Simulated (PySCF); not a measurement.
Ba⁻: atomic calculation

Ba⁻, configuration 1s2 2s2 2p6 3s2 3p6 3d10 4s2 4p6 4d10 5s2 5p6 5d1 6s2, multiplicity 2. Computed at this level: unrestricted M06-L, aug-cc-pVTZ-X2C, spin-free X2C-1e, Gaussian nucleus (PySCF).

Input:
```python
from pyscf import gto, scf, dft, mp, cc
import basis_set_exchange as bse
mol = gto.M(atom="Ba 0 0 0", charge=-1, spin=1, symmetry="D2h",
            basis=gto.basis.parse(bse.get_basis("aug-cc-pVTZ-X2C", elements=["Ba"], fmt="nwchem", header=False)),
            nucmod="G")
mf = dft.UKS(mol, xc="M06L").sfx2c1e()
mf.irrep_nelec = {'Ag': (10, 10), 'B1g': (3, 2), 'B2g': (2, 2), 'B3g': (2, 2), 'B1u': (4, 4), 'B2u': (4, 4), 'B3u': (4, 4)}
mf.kernel()
```

The script is an equivalent of what the driver set up; the driver started from orbitals of its own, so the log can be shorter than this script's would be, and it computed the properties (radii, ⟨L²⟩, response) afterwards. It held the occupations shell by shell, which the script's counts by irreducible representation don't always enforce.

The run was one of a batch that the task file lists, launched with:
```bash
OMP_NUM_THREADS=1 python <driver script> TASK.json OUT
```

Output (extracts):
```
damping factor = 0
level_shift factor = 0
DIIS = <class 'pyscf.scf.diis.CDIIS'>
diis_start_cycle = 1
diis_space = 10
diis_damp = 0
SCF conv_tol = 1e-09
SCF conv_tol_grad = None
number electrons alpha = 29  beta = 28
XC functionals = M06L
    Y. Zhao and D. G. Truhlar.,  J. Chem. Phys. 125, 194101 (2006)
    Y. Zhao and D. G. Truhlar.,  J. Chem. Phys. 125, 194101 (2006)
    Y. Zhao and D. G. Truhlar.,  Theor. Chem. Acc. 120, 215 (2008)
cycle= 1 E= -8134.52351102167  delta_E= -0.00304  |g|= 0.0375  |ddm|= 0.839
cycle= 2 E= -8134.51185979057  delta_E= 0.0117  |g|= 0.0825  |ddm|= 1.22
cycle= 3 E= -8134.52799056952  delta_E= -0.0161  |g|= 0.00431  |ddm|= 0.668
cycle= 4 E= -8134.52817395833  delta_E= -0.000183  |g|= 0.00726  |ddm|= 0.187
cycle= 5 E= -8134.52827527601  delta_E= -0.000101  |g|= 0.00533  |ddm|= 0.0665
cycle= 6 E= -8134.52838092774  delta_E= -0.000106  |g|= 0.0017  |ddm|= 0.0636
cycle= 7 E= -8134.52840119011  delta_E= -2.03e-05  |g|= 0.00238  |ddm|= 0.0693
cycle= 8 E= -8134.52843136025  delta_E= -3.02e-05  |g|= 0.000467  |ddm|= 0.0532
cycle= 9 E= -8134.52843579134  delta_E= -4.43e-06  |g|= 0.00014  |ddm|= 0.033
cycle= 10 E= -8134.52843598148  delta_E= -1.9e-07  |g|= 8.48e-05  |ddm|= 0.00872
cycle= 11 E= -8134.52843605038  delta_E= -6.89e-08  |g|= 1.72e-05  |ddm|= 0.00453
cycle= 12 E= -8134.52843605204  delta_E= -1.66e-09  |g|= 8.93e-06  |ddm|= 0.000517
cycle= 13 E= -8134.52843605235  delta_E= -3.14e-10  |g|= 3.76e-06  |ddm|= 0.000344
converged SCF energy = -8134.52843605235  <S^2> = 0.7527834  2S+1 = 2.0027815
```

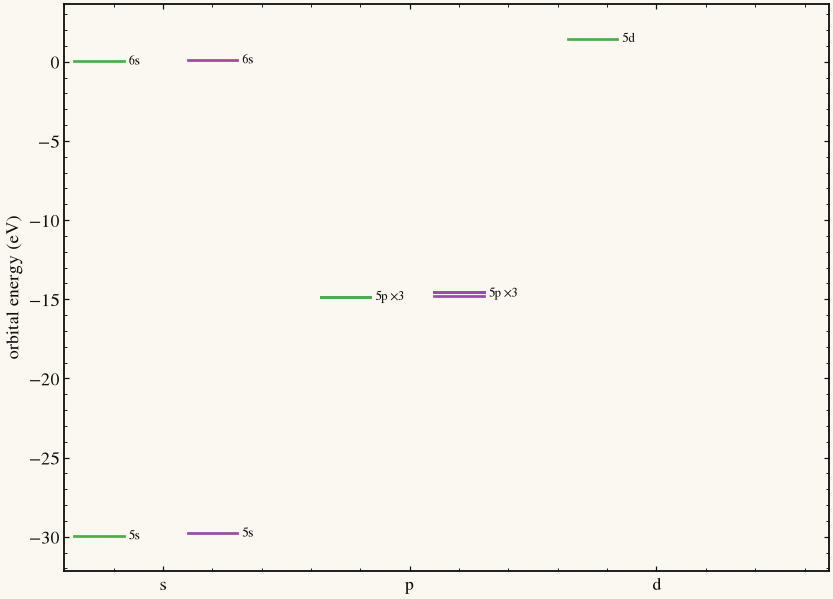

*Orbital energies of the mean field, from the top down to −29.9 eV, by angular momentum, α spin at the left of each column and β at the right; ×n counts the orbitals under one label. Empty levels that the record names by l alone aren't drawn.*

The highest filled orbital is 5d α at 1.45 eV, the lowest empty one p α at 1.39 eV. A filled level above zero isn't a property of the atom (see the remarks).

Results in brief:

| quantity | value |
| --- | --- |
| outcome | converged; a filled orbital lies above zero |
| total energy | −8134.5284 hartree |
| ⟨S²⟩ | 0.753 |
| ⟨L²⟩ | 6.02 |
| SCF iterations | 13 |
| hardware | 1 CPU thread, shared host |
| CPU time | 8.7 s (integrals apart) |

Notes:

The highest filled orbital (5d, 1.45 eV) lies above zero. That is common for anions, where the functional's self-interaction leaves the outer electrons unbound; only the finite basis holds them, so such levels depend on it. The driver held the occupations shell by shell, and empty p levels lie below the filled 5d.
